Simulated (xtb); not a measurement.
**C2H5AlGe (SMILES [AlH2][C]#[C][GeH3]) at GFN1-xTB**

Aim: the energy change on altering one bond length of C2H5AlGe at GFN1-xTB, from 2 runs. 

The calculation is run with xtb 6.7.1.

5 further runs of the same task are left out: 5 set aside as unsound or not needed.

**1. The system as given**

C2H5AlGe: 9 atoms, total charge 0, spin state singlet. SMILES: `[AlH2][C]#[C][GeH3]`. Geometry: a GFN2-xTB relaxation, a rough one for these elements and not checked as a minimum.

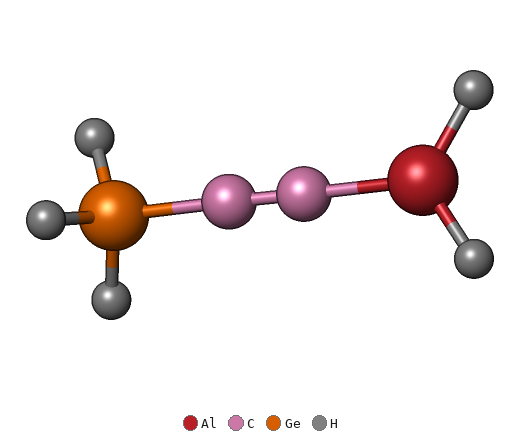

Viewed from a chosen angle; aluminium red, carbon pink, germanium orange, hydrogen grey.

**2. Energy and gradient at GFN1-xTB**

Input file input.inp:

```
$chrg 0
$spin 0
$end
```

Input file mol.coord:

```
$coord
     -0.924265047554      4.592658092462     -2.462691085612  al
     -0.270344219389      1.396072969090     -0.756060525202  c
      0.151971774942     -0.597285736210      0.337769647516  c
      0.749711045423     -3.720870739388      1.998404274053  ge
     -1.181324492287      4.797088664624     -5.374173228562  h
     -1.234331310083      7.117653448403     -1.009510593036  h
      3.454853992825     -4.444465769769      1.677944517839  h
     -0.893878251470     -5.702059608446      0.851378310928  h
      0.147625404856     -3.438791320765      4.736957579338  h
$end
```

Run with:

```console
$ xtb mol.coord --json --grad --gfn 1 -I input.inp > run.log
```

Output:

```text
* xtb version 6.7.1
[...]
          :  # basis functions                  38          :
[...]
          :  # electrons                        20          :
[...]
          :  Hamiltonian                  GFN1-xTB          :
[...]
          :  net charge                          0          :
          :  unpaired electrons                  0          :
[...]
   *** convergence criteria satisfied after 12 iterations ***
[...]
         ::                     SUMMARY                     ::
         :::::::::::::::::::::::::::::::::::::::::::::::::::::
         :: total energy              -9.784122822300 Eh    ::
         :: gradient norm              0.019078169040 Eh/a0 ::
         :: HOMO-LUMO gap              5.207612148892 eV    ::
         ::.................................................::
         :: SCC energy                -9.929386699094 Eh    ::
         :: -> electrostatic           0.023328646604 Eh    ::
         :: repulsion energy           0.147818802930 Eh    ::
         :: dispersion energy         -0.002554926136 Eh    ::
         :: halogen bond corr.         0.000000000000 Eh    ::
         :: add. restraining           0.000000000000 Eh    ::
         :: total charge              -0.000000000000 e     ::
         :::::::::::::::::::::::::::::::::::::::::::::::::::::
[...]
        10        2.0000           -0.4529392             -12.3251 (HOMO)
        11                         -0.2615630              -7.1175 (LUMO)
[...]
     #   Z sym  total        # sym  WBO       # sym  WBO       # sym  WBO
 ---------------------------------------------------------------------------
     1  13 al   2.811 --     2 c    0.923     5 h    0.864     6 h    0.864
                             3 c    0.128
     2   6 c    3.883 --     3 c    2.637     1 al   0.923     4 ge   0.192
     3   6 c    3.936 --     2 c    2.637     4 ge   1.079     1 al   0.128
     4  32 ge   4.051 --     3 c    1.079     9 h    0.916     7 h    0.916
                             8 h    0.916     2 c    0.192
     5   1 h    0.983 --     1 al   0.864
     6   1 h    0.983 --     1 al   0.864
     7   1 h    0.994 --     4 ge   0.916
     8   1 h    0.994 --     4 ge   0.916
     9   1 h    0.995 --     4 ge   0.916
 ---------------------------------------------------------------------------
[...]
          | TOTAL ENERGY               -9.784122822300 Eh   |
          | GRADIENT NORM               0.019078169040 Eh/α |
          | HOMO-LUMO GAP               5.207612148892 eV   |
           -------------------------------------------------
[...]
```

Standard error:

```text
normal termination of xtb
```

Run time: 0.068 s. Hardware: 1 thread of Intel Xeon Platinum 8259CL at 2.50GHz (Skylake/Cascade Lake), shared host.

**3. The distorted shape, same level**

Input file mol.xyz:

```xyz
9
C2H5AlGe
Al    -0.47269200     2.29671000    -1.38010100
C     -0.12665200     0.60515000    -0.47699100
C      0.09682800    -0.44969000     0.10183900
Ge     0.41313800    -2.10262000     0.98060900
H     -0.60872200     2.40489000    -2.92079100
H     -0.65318000     3.76650000    -0.53421000
H      1.84463800    -2.48553000     0.81102900
H     -0.45661200    -3.15102000     0.37362900
H      0.09452800    -1.95335000     2.42978900
```

Run with:

```console
$ xtb --gfn 1 --grad -- mol.xyz > out.txt
```

Output:

```text
* xtb version 6.7.1
[...]
          :  # basis functions                  38          :
[...]
          :  # electrons                        20          :
[...]
          :  Hamiltonian                  GFN1-xTB          :
[...]
          :  net charge                          0          :
          :  unpaired electrons                  0          :
[...]
   *** convergence criteria satisfied after 12 iterations ***
[...]
         ::                     SUMMARY                     ::
         :::::::::::::::::::::::::::::::::::::::::::::::::::::
         :: total energy              -9.779559685382 Eh    ::
         :: gradient norm              0.038609329684 Eh/a0 ::
         :: HOMO-LUMO gap              5.148738190972 eV    ::
         ::.................................................::
         :: SCC energy                -9.921544893505 Eh    ::
         :: -> electrostatic           0.023458737758 Eh    ::
         :: repulsion energy           0.144536016973 Eh    ::
         :: dispersion energy         -0.002550808850 Eh    ::
         :: halogen bond corr.         0.000000000000 Eh    ::
         :: add. restraining           0.000000000000 Eh    ::
         :: total charge               0.000000000000 e     ::
         :::::::::::::::::::::::::::::::::::::::::::::::::::::
[...]
        10        2.0000           -0.4523212             -12.3083 (HOMO)
        11                         -0.2631086              -7.1595 (LUMO)
[...]
     #   Z sym  total        # sym  WBO       # sym  WBO       # sym  WBO
 ---------------------------------------------------------------------------
     1  13 Al   2.780 --     2 C    0.917     5 H    0.855     6 H    0.849
                             3 C    0.127
     2   6 C    3.888 --     3 C    2.639     1 Al   0.917     4 Ge   0.191
     3   6 C    3.935 --     2 C    2.639     4 Ge   1.077     1 Al   0.127
     4  32 Ge   4.046 --     3 C    1.077     9 H    0.915     7 H    0.915
                             8 H    0.915     2 C    0.191
     5   1 H    0.986 --     1 Al   0.855
     6   1 H    0.977 --     1 Al   0.849
     7   1 H    0.994 --     4 Ge   0.915
     8   1 H    0.994 --     4 Ge   0.915
     9   1 H    0.994 --     4 Ge   0.915
 ---------------------------------------------------------------------------
[...]
          | TOTAL ENERGY               -9.779559685382 Eh   |
          | GRADIENT NORM               0.038609329684 Eh/α |
          | HOMO-LUMO GAP               5.148738190972 eV   |
           -------------------------------------------------
[...]
```

Standard error:

```text
normal termination of xtb
```

Run time: 0.067 s. Hardware: 1 thread of Intel Xeon Platinum 8259CL at 2.50GHz (Skylake/Cascade Lake), shared host.

**4. Summary of results**

At GFN1-xTB:

| quantity | value |
| --- | --- |
| first shape: total energy | -9.78412 Eh |
| first shape: dipole moment | 0.55 D |
| first shape: HOMO energy | -12.33 eV |
| first shape: LUMO energy | -7.12 eV |
| first shape: HOMO–LUMO gap | 5.21 eV |
| first shape: dispersion energy | -6.71 kJ/mol |
| first shape: largest force on an atom | 0.678 eV/Å |
| distorted shape: total energy | -9.77956 Eh |
| distorted shape: dipole moment | 0.48 D |
| distorted shape: HOMO energy | -12.31 eV |
| distorted shape: LUMO energy | -7.16 eV |
| distorted shape: HOMO–LUMO gap | 5.15 eV |
| distorted shape: dispersion energy | -6.70 kJ/mol |
| distorted shape: largest force on an atom | 1.326 eV/Å |
| energy change with the Al1–H6 bond stretched from 1.550 to 1.705 Å | 0.124 eV |

What this shows: With the Al1–H6 bond stretched from 1.550 to 1.705 Å the energy rises by 0.12 eV (12.0 kJ/mol). The first shape isn't relaxed at this level, so the change isn't measured from a minimum. The largest force (first shape) is 0.68 eV/Å: the shape isn't a stationary point for this species at this level. Mulliken charges (first shape) run from -0.12 on H5 to +0.40 on Al1. Mulliken charges (distorted shape) run from -0.13 on H6 to +0.39 on Al1.
